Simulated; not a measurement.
Run report: Al, geometry relaxation

The run: geometry relaxation of Al (1 atom in the cell). Method and program: DFT, PBEsol, PAW with the program's default frozen-core files, scalar-relativistic, no spin polarisation.

The structure was built on a prototype by a generator; it need not be a known phase. It belongs to a series of runs on one base structure; here: bulk cell relaxed. Figures and captions count atoms from 1; the log counts them from 0 in places.

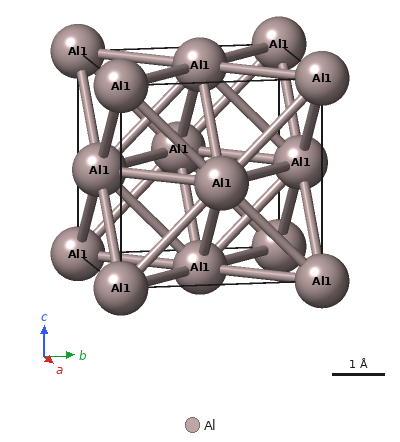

Figure 1. The structure as given in the input (ball-and-stick view of the cell 4 times as large as that of the calculation, set on its symmetry axes, seen slightly off an axis; atoms are numbered from 1 in the order of the input).

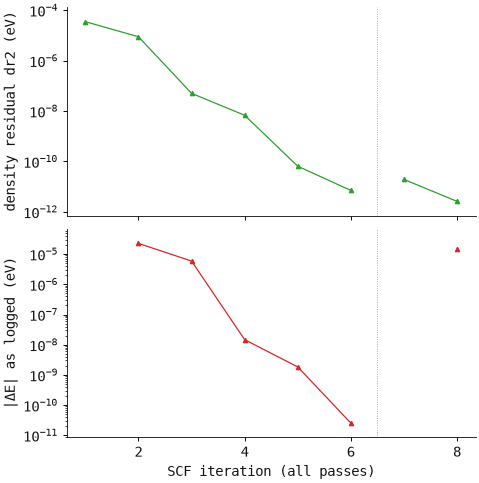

Figure 2. Convergence of the self-consistent field: density residual dr2 and size of the energy change against the SCF iteration. The dotted lines part the SCF passes of the relaxation: geometry steps, rejected trials and re-solves on a re-selected basis. The passes take 6 and 2 iterations.

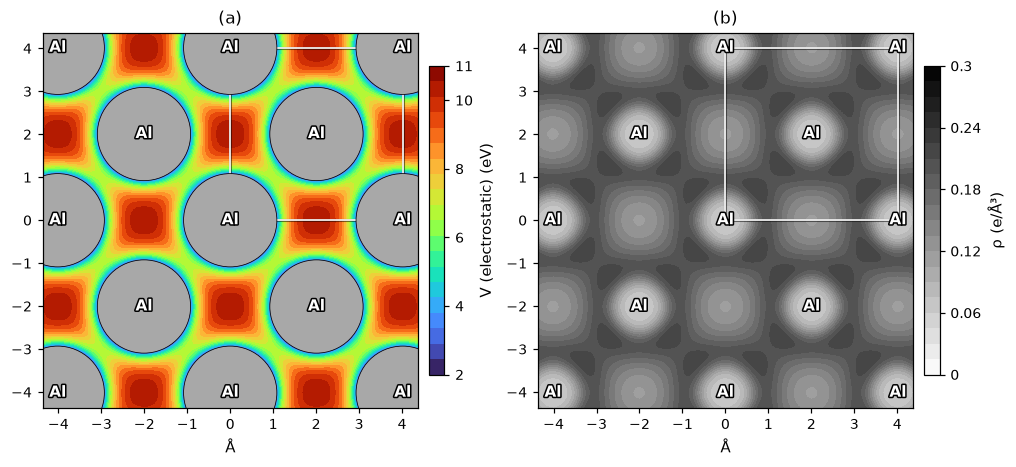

Figure 3. (a) electrostatic potential (local pseudopotential plus Hartree) felt by an electron; (b) valence electron density on the (100) plane of the conventional cell. Grey discs, where drawn, cover atomic cores. The section cuts through Al sites. Al–Al (2.84 Å): ρ is about 0.21 e/Å³ halfway. Away from the nuclei the density in this plane falls to 0.12 e/Å³ at its lowest. Outside the cores the potential energy rises away from the atoms and is highest about 2.0 Å from the nearest atoms; outside the discs it spans about 8 eV, and its zero is arbitrary. In a PAW calculation such maps are meaningful between the atoms, not at the nuclei.

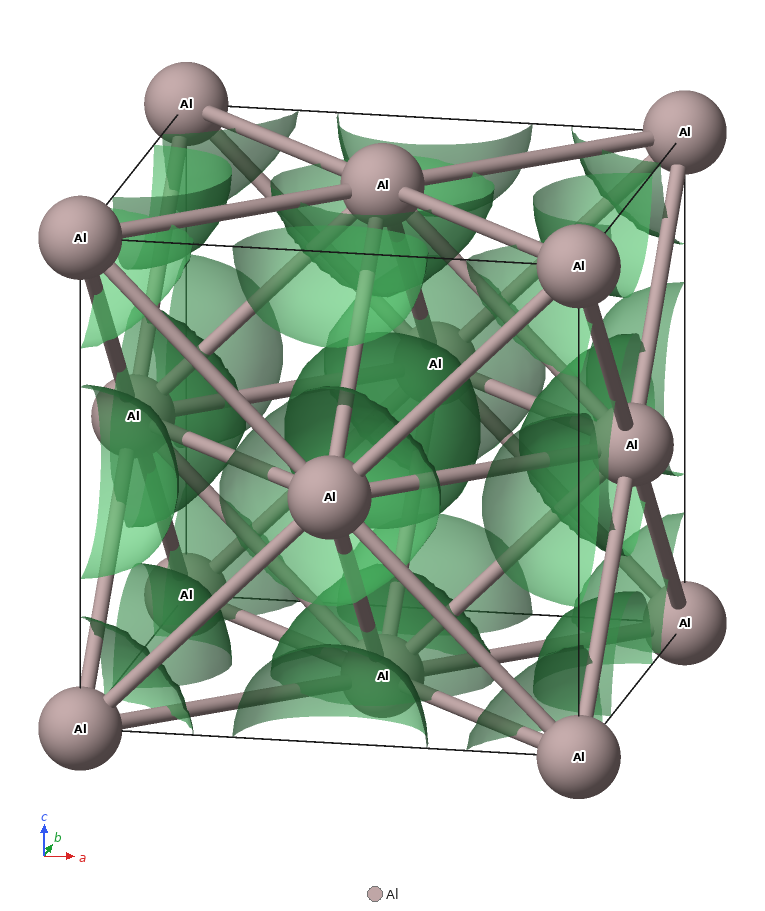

Figure 4. Isosurface of the electron localisation function at 0.45 (green), seen at an oblique angle. Only the valence region is drawn (cores and ρ < 0.01 e/Å³ removed). Sticks mark near contacts. The outline is the cell set on symmetry axes. The ELF exceeds this value in one network that runs through the whole crystal, counted in one cell of 4 atoms. Profiles from the grid: Al–Al (2.84 Å): the ELF is about 0.60 at the midpoint, as expected for nearly free electrons, as in a simple metal.

The input that produced these results follows, with the program's output.

Input file:
```yaml
crystal:
  lattice:
    - [0.0, 2.0073479706, 2.0073479706]
    - [2.0073479706, 0.0, 2.0073479706]
    - [2.0073479706, 2.0073479706, 0.0]
  atoms:
    - { symbol: Al, position: [0.0, 0.0, 0.0] }
kpoints:
  mp_grid: { grid: [19, 19, 19] }
scf:
  occupations: { method: fermi_dirac, width: 0.1 }
hamiltonian:
  xc: pbesol
  pseudopotentials: { kind: paw }
output:
  forces: true
  stress: true
  write_density: true
  write_potential: true
  elf: true
  volumetric_format: npy
relax:
  f_tol: 0.005
  max_steps: 40
  cell: {}
```

Launch command:
```bash
dft run input.yaml --threads 2 --pin off --max-ram 4096MiB --backend cpu --events-out ev --progress --plain --runs-dir out
```

What the program printed:
```
Engine: dft, aarch64-unknown-linux-gnu
Pseudopotentials: kind: paw
Pseudopotential: Al, paw, valence charge 3, recommended cutoff 420 eV (normal), Al.paw
Functional definition: PBEsol
  exchange = pbesol_x
  correlation = pbesol_c
Crystal: 1 atoms, lattice volume = 16.177 Å³
Basis set: ecut = 420 eV, 331 PW (Γ), exchange–correlation on 40×40×40 points (8 copies of the dense FFT grid, shifted against one another)
Bands: 6, of which v1, the nominal top of the filled ones, is band 2 counted from 1 (1 counted from 0)
Symmetry: 48 space group operations
Space group: Fm-3m (ITA 225), of the structure as read, at distance tolerance 2.5e-5 Å
k-points: 220 of 6859
Non-local potential: Al, projectors of the file, l = 0: 2, l = 1: 2, l = 2: 1
PAW form: soft (Blöchl's): semilocal exchange-correlation on the pseudo side does not see the compensation charge
PAW frozen core: Al, regenerated for the run's functional, and the local potential with it (the file was generated under x = pbe(κ = 0.804, μ = 0.2195149727645171), c = pbe(β = 0.06672455060314922))
PAW one-centre angular grid: Al, 110 points (default); XC on 64 Gauss nodes
Initial density: superposition of atomic densities (neutral atoms: chi_scale 0, normalization atom), corrected by the library's trained network
Initial wavefunctions: pseudopotential atomic-orbital guess
Functional: x = pbesol(κ = 0.804, μ = 0.12345679012345678), c = pbesol(β = 0.046)
SCF iter   1: F=—  HF=-524.551972 eV  |F-HF|=—  |Δ(HF+E_count)|=         —  Δρ=7.14e-4  dr2=3.51e-5  ethr=1.77e-3  ⟨swp⟩=4.8  Hψ=11260  notcnv=0
preconditioner: auto → none  [metal: Δε(μ)=0.056 eV  Ē_g=13.354 eV  σ=0.100 eV  W_gap=0.14  n_scr=0 (ndim 8)  ℏωp=16.0 eV  f_vac=0.000  D(μ)=0.49/eV (n_scr^D=0)]
SCF iter   2: F=—  HF=-524.551994 eV  |F-HF|=—  |Δ(HF+E_count)|=   2.26e-5  Δρ=3.61e-4  dr2=8.86e-6  ethr=1.17e-6  ⟨swp⟩=1.8  Hψ=3280  notcnv=0
iter 3 did not close the SCF: its close was put off for the readings that it lacked (scf_convergence_deferred on its scf_iter line)
SCF iter   3: F=-524.552000 eV  HF=-524.552000 eV  |F-HF|=1.73e-8  |Δ(HF+E_count)|=   5.89e-6  Δρ=1.70e-5  dr2=5.01e-8  ethr=2.95e-7  ⟨swp⟩=1.0  Hψ=1258  notcnv=0
iter 4 did not close the SCF: its close was put off for the readings that it lacked (scf_convergence_deferred on its scf_iter line)
SCF iter   4: F=-524.552000 eV  HF=-524.552000 eV  |F-HF|=2.04e-9  |Δ(HF+E_count)|=   1.47e-8  Δρ=6.38e-6  dr2=6.76e-9  ethr=1.67e-9  ⟨swp⟩=1.1  Hψ=1280  notcnv=0
iter 5 did not close the SCF: its close was put off for the readings that it lacked (scf_convergence_deferred on its scf_iter line)
SCF iter   5: F=-524.552000 eV  HF=-524.552000 eV  |F-HF|=2.93e-11  |Δ(HF+E_count)|=   1.84e-9  Δρ=5.85e-7  dr2=6.40e-11  ethr=2.25e-10  ⟨swp⟩=1.0  Hψ=1261  notcnv=0
SCF iter   6: F=-524.552000 eV  HF=-524.552000 eV  |F-HF|=2.61e-12  |Δ(HF+E_count)|=  2.54e-11  Δρ=2.04e-7  dr2=7.01e-12  ethr=2.13e-12  ⟨swp⟩=2.9  Hψ=3999  notcnv=0
SCF 1 converged in 6 iterations: F = -524.552000 eV  dr2 = 7.01e-12
  greatest PAW one-centre occupation: 0.449 electrons in one spin orbital (limit 2), on the Al atom at site 0 (counted from 0), in its partial waves of l = 0
relax step   1: F+E_penalty+E_count = -524.55200031 eV  Δ(F+E_penalty+E_count) = +0.000e0 eV  max|allowed force component| = 0.000e0 eV/Å  Δτ_max = 0.0000 Å  P = +0.043 GPa  Ω = 16.177 Å³  (6 SCF iters, accepted)
Initial density: handed on by an earlier stage of this run
Initial wavefunctions: pseudopotential atomic-orbital guess (no wavefunctions were taken with the density)
iter 1 solved again at ethr=2.93e-9 eV; its pass at ethr=3.10e-3 eV (dr2=8.78e-8 eV) is discarded
SCF iter   1: F=—  HF=-524.551985 eV  |F-HF|=—  |Δ(HF+E_count)|=         —  Δρ=4.40e-7  dr2=1.92e-11  ethr=2.93e-9  ⟨swp⟩=3.2  Hψ=15453  notcnv=0
preconditioner: auto → none  [metal: Δε(μ)=0.055 eV  Ē_g=13.354 eV  σ=0.100 eV  W_gap=0.14  n_scr=0 (ndim 8)  ℏωp=16.0 eV  f_vac=0.000  D(μ)=0.49/eV (n_scr^D=0)]
SCF iter   2: F=-524.552000 eV  HF=-524.552000 eV  |F-HF|=4.55e-13  |Δ(HF+E_count)|=   1.49e-5  Δρ=1.69e-7  dr2=2.58e-12  ethr=1.00e-12  ⟨swp⟩=4.0  Hψ=6404  notcnv=0
SCF 2 converged in 2 iterations: F = -524.552000 eV  dr2 = 2.58e-12
relax step   2: F+E_penalty+E_count = -524.55200031 eV  Δ(F+E_penalty+E_count) = +1.137e-13 eV  max|allowed force component| = 0.000e0 eV/Å  Δτ_max = 0.0000 Å  P = +0.043 GPa  Ω = 16.177 Å³  stress off target by 4.26e-2 GPa  SCF on the basis re-selected at this cell (its energy is not comparable with the rows above)  (2 SCF iters)
basis re-selected at this cell: Δ(F+E_penalty+E_count) = +1.137e-13 eV, ΔP = +0.000 GPa vs the last step (what re-selecting the basis moved, of the pressure what is left beyond the Pulay correction that the steps carried, after the strain that the cell walked since its last selection, with what the two solves' SCF thresholds leave and, on support functions, any second-order correction that the steps lacked; it is no measure of the basis error at this ecutwfc). This SCF's stress stands 4.26e-2 GPa from its target on what of the cell is left free (relax.cell.stress_tol is 5.00e-2 GPa) and its largest allowed force component is 0.00e0 eV/Å (relax.f_tol is 5.00e-3 eV/Å): within both
SCF converged after 2 iterations
Free energy (F): -524.552000 eV
Harris-Foulkes:  -524.552000 eV  (|F-HF|=4.55e-13)
Internal energy: -524.536378 eV  (E = F + TS)
E sigma→0 (E₀):  -524.544189 eV
Entropy (-TS):   -0.015622 eV (-15.622 meV/atom)
Fermi energy:    8.101429 eV
--- Per-component energies (eV) ---
  E_band       = 10.861026
  E_kinetic    = 23.138135
  E_local      = 10.071827  (includes V_loc(G=0)·N_el)
  E_nonlocal   = 10.392502
  E_hartree    = 0.106851
  E_xc         = -39.525919
  E_vxc        = -29.316184  (∫ρ·V_xc dr)
  E_paw        = -454.737852  (= ΣΔE_a)
  E_vpaw       = -3.638954  (= ΣTr[D̂ρ^β])
  E_aug_tail   = -0.000003  (compensation charges beyond the density's cutoff)
  E_ewald      = -74.001058
  E_core_change = 0.019139  (= ΣΔE_core)
  E_smearing   = -0.015622  (= −TS)
  E_closure    = 0.000000  (closes the sum)
  Σ components = -524.552000   (vs F -524.552000, Δ=0.00e0)
--- Forces (eV/Å), atoms counted from 1 ---
  atom   1  Al    -0.00000000    -0.00000000     0.00000000
  max |Σ_I F_I| component: 3.29e-32 eV/Å
--- Stress (GPa, compression-positive) ---
        0.042628       0.000000      -0.000000
        0.000000       0.042628       0.000000
       -0.000000       0.000000       0.042628
  P = ⅓ Tr σ = 0.0426 GPa (0.426 kbar)
--- Band table (eV; the first three rows and the last of 220) ---
  k-point 0: bands = ["-3.1679", "20.7116", "20.7116", "20.7116", "22.4259", "22.4259"]
  k-point 1: bands = ["-3.0917", "19.3590", "20.4581", "20.4581", "22.7973", "22.7973"]
  k-point 2: bands = ["-2.8632", "17.2688", "20.0021", "20.0021", "23.0311", "23.5860"]
  k-point 219: bands = ["7.0176", "7.0319", "8.3625", "9.6643", "23.0149", "24.6746"]
--- Relaxed structure (1 steps of the walk, 1 accepted, 1 SCFs on fresh bases) ---
  F+E_penalty+E_count = -524.55200031 eV   max|allowed force component| = 0.000e0 eV/Å   (the final SCF, on the basis selected at the relaxed cell)
  cell:  # Å, volume = 16.1770 Å³
    - [0.0, 2.0073479706, 2.0073479706]
    - [2.0073479706, 0.0, 2.0073479706]
    - [2.0073479706, 2.0073479706, 0.0]
  atoms:
    - { symbol: Al, position: [0.0, 0.0, 0.0] }
```

File rho_z.tsv:
```
# z_ang	rho[e/angstrom^3]
# format = dft-planar-average/11
# lattice	0.000000000	2.007347971	2.007347971
# lattice	2.007347971	0.000000000	2.007347971
# lattice	2.007347971	2.007347971	0.000000000
# sites	1
# site	13	0.000000000	0.000000000	0.000000000
0.000000	1.834462e-1
0.141941	1.835939e-1
0.283882	1.840928e-1
0.425823	1.851042e-1
0.567764	1.866187e-1
0.709705	1.880524e-1
0.851646	1.884713e-1
0.993587	1.873815e-1
1.135527	1.852141e-1
1.277468	1.831105e-1
1.419409	1.822446e-1
1.561350	1.831105e-1
1.703291	1.852141e-1
1.845232	1.873815e-1
1.987173	1.884713e-1
2.129114	1.880524e-1
2.271055	1.866187e-1
2.412996	1.851042e-1
2.554937	1.840928e-1
2.696878	1.835939e-1
```

File v_z.tsv:
```
# z_ang	v_es[eV]	v_tot[eV]
# format = dft-planar-average/11
# xc	pbesol
# density_cutoff_ev	1680
# datasets	Al=:simpson_from_first_knot:soft:shift=-732380
# lattice	0.000000000	2.007347971	2.007347971
# lattice	2.007347971	0.000000000	2.007347971
# lattice	2.007347971	2.007347971	0.000000000
# sites	1
# site	13	0.000000000	0.000000000	0.000000000
0.000000	5.179246e-1	-1.076188e1
0.141941	5.571707e-1	-1.065189e1
0.283882	6.896775e-1	-1.030889e1
0.425823	9.783729e-1	-9.687613e0
0.567764	1.546573e0	-8.699983e0
0.709705	2.509215e0	-7.342138e0
0.851646	3.838615e0	-5.795381e0
0.993587	5.291429e0	-4.267906e0
1.135527	6.514885e0	-2.973284e0
1.277468	7.262968e0	-2.169875e0
1.419409	7.500230e0	-1.922528e0
1.561350	7.262968e0	-2.169875e0
1.703291	6.514885e0	-2.973284e0
1.845232	5.291429e0	-4.267906e0
1.987173	3.838615e0	-5.795381e0
2.129114	2.509215e0	-7.342138e0
2.271055	1.546573e0	-8.699983e0
2.412996	9.783729e-1	-9.687613e0
2.554937	6.896775e-1	-1.030889e1
2.696878	5.571707e-1	-1.065189e1
```

Trajectory as extended XYZ (Å, eV, eV/Å), 2 frames, from step=1 to step=2:
```
1
Lattice="0.0000 2.0073 2.0073 2.0073 0.0000 2.0073 2.0073 2.0073 0.0000" Properties=species:S:1:pos:R:3:forces:R:3 step=1 energy=-524.55200 pressure_GPa=0.04
Al    0.0000    0.0000    0.0000    0.0000   0.0000   0.0000
1
Lattice="0.0000 2.0073 2.0073 2.0073 0.0000 2.0073 2.0073 2.0073 0.0000" Properties=species:S:1:pos:R:3:forces:R:3 step=2 energy=-524.55200 pressure_GPa=0.04
Al    0.0000    0.0000    0.0000    0.0000   0.0000   0.0000
```

Key numbers:

| quantity | value |
| --- | --- |
| outcome | converged |
| space group (tolerance 0.01 Å) | Fm-3m (225) |
| electrons treated | 3 |
| free energy | −524.5520 eV |
| Fermi energy | 8.101 eV |
| pressure | 0.04 GPa |
| final volume | 16.18 Å³ |
| largest force (length of the vector) at the end | under 0.001 eV/Å |
| final cell | a = 2.839 Å, b = 2.839 Å, c = 2.839 Å, α = 60.00°, β = 60.00°, γ = 60.00° |
| hardware | 2 threads of Arm Neoverse V2, 24 GiB of memory available, shared host |
| wall time | 1.8 s (CPU time 2.9 s) |
| peak memory | 0.29 GiB |
